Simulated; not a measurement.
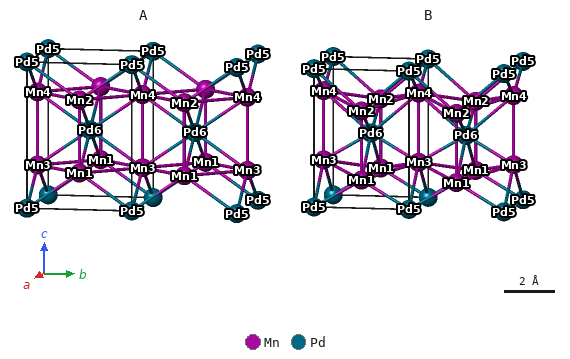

Two geometries of solid Mn$_{2}$Pd (built on the tetragonal zirconia_137 type) (coarse preliminary run), drawn at one scale. One is the start of a relaxation, the other its converged end. A ball-and-stick model of the cell of the calculation, repeated 1 × 2 × 1 with one cell outlined, seen slightly off an axis.

These are results of DFT PBE, scalar-relativistic, plane waves, PAW, not measurements. Set-up: plane-wave cutoff 420 eV; k-point mesh 4 × 4 × 4; occupations gaussian; smearing width 0.1 eV; collinear spin; cell and atoms relaxed; force threshold 0.04 eV/Å; at most 70 steps.

Q: Which one is relaxed?

A: Structure A is the relaxed one. Case: tetragonal zirconia type (P4_2/nmc, No. 137). The largest moves relative to the cell, 0.28 Å, are those of Mn1, Mn2, Mn3 and Mn4. Mn4 goes along −c. Pd stays in place. The drawn cell changes as follows: a = b 3.911 → 4.320 Å (+10.5 %), c 5.630 → 5.952 Å (+5.7 %); the volume changes by +29.0 %. Near-neighbour distances that change, for instance: Mn1–Pd5 2.265 → 2.623 Å, Mn1–Mn3 2.815 → 3.055 Å, Mn1–Mn2 2.815 → 2.976 Å, Mn1–Pd6 2.573 → 2.623 Å. The space group (tolerance 0.01 Å) goes from P4_2/nmc (No. 137) to I4/mmm (No. 139). After 5 accepted moves (7 points after the start) the energy has fallen by 535 meV per atom. Largest force component: 1.9 eV/Å at the start, under 0.0001 eV/Å at the end. Pressure: 41.50 GPa at the start and −0.08 GPa at the end. The SCF was repeated twice at an unchanged geometry on a basis and grid sized afresh for the cell, which shifted the energy by 5.7 meV per atom at most.

Limits of the set-up: the k-point mesh is coarse for a cell with partly filled bands.

Cost: the PBE cell relaxation behind this (6 atoms in its input) took 3.1 min (wall time) on one thread of Arm Neoverse V1, with a peak memory of 0.49 GiB. The command was `dft run input.yaml --threads 1 --pin off --max-ram 2560MiB --backend cpu --events-out ev --progress --plain --runs-dir out`. The host was shared, and the program was a development build.
